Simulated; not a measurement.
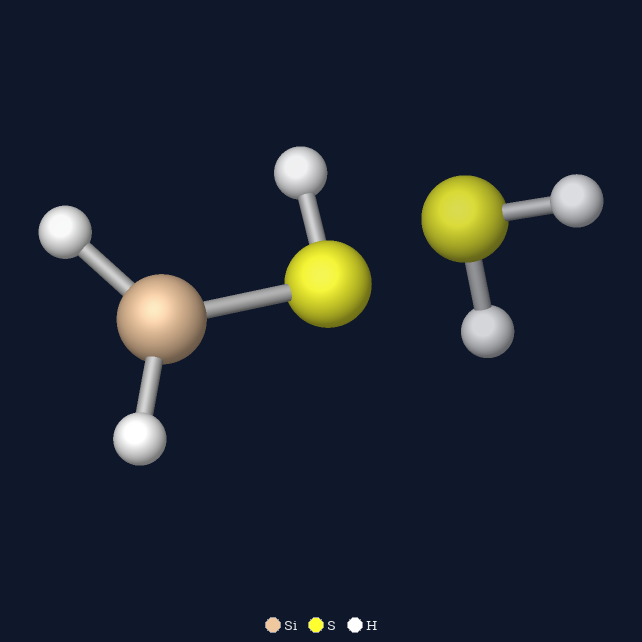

The species has charge +1 and is a spin singlet. The computed structure is the end point of a PBE0-D4/def2-TZVP optimisation. No frequency run is at hand to confirm it as a minimum. Method: RKS PBE0-D4/def2-TZVPP.

Computed properties:

The species is H5S2Si(+).
- HOMO energy (Kohn–Sham orbital): −11.11 eV
- LUMO energy (Kohn–Sham orbital): −8.38 eV
- HOMO–LUMO gap: 2.74 eV
- dispersion correction: −11.3 kJ/mol

The PBE0-D4/def2-TZVPP run behind this (8 atoms in its input) took 2.5 s (wall time) on 2 threads of Arm Neoverse V2. The host was shared with other jobs. The program was a development build.
